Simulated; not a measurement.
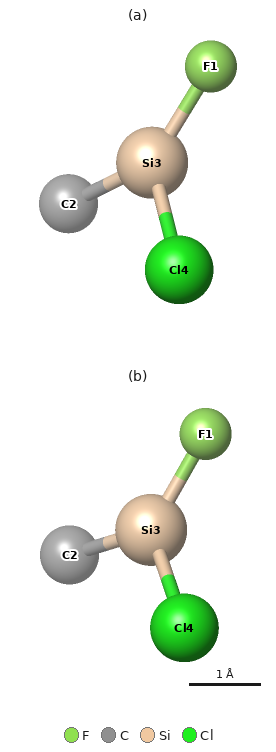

The structure of SiCClF before (top) and after (bottom) a relaxation, at one scale.

A ball-and-stick model, seen from a free direction.



Method: RKS PBE0-D4/def2-TZVP.

Input
```yaml
crystal:
  periodic: [false, false, false]
  atoms:
    - {symbol: F, position_ang: [1.708495, 1.144374, -1.385359]}
    - {symbol: C, position_ang: [0.167070, -0.516289, 0.880540]}
    - {symbol: Si, position_ang: [0.453737, 0.450841, -0.611314]}
    - {symbol: Cl, position_ang: [-1.337312, 0.739799, -1.587023]}
basis:
  gaussian: {orbitals: def2-TZVP}
hamiltonian: {xc: pbe0, dispersion: d4}
relax: {f_tol: 0.005, max_steps: 200}
```

Run as
```bash
dft run in.yaml --threads 2 --pin off --events-out ev --progress --plain --max-ram 4352MiB
```

Q: What changed between the two?

A: C2 moves most after the best rigid fit: 0.15 Å. Largest moves by element: C 0.15 Å, F 0.13 Å, Cl 0.11 Å, Si 0.10 Å. Some distances before and after: F1–Si3 1.629 → 1.581 Å, Si3–Cl4 2.060 → 2.014 Å, C2–Si3 1.801 → 1.789 Å. Among the angles between lasting bonds that change: C2–Si3–Cl4 109.2° → 121.5°, F1–Si3–C2 138.1° → 127.1°. Over 6 geometry steps the energy falls by 0.091 eV. Largest force component: 1.2 eV/Å at the start, 0.0027 eV/Å at the end. The run took 9.5 s on 2 threads of Intel Xeon 6975P-C, with other jobs on the host.
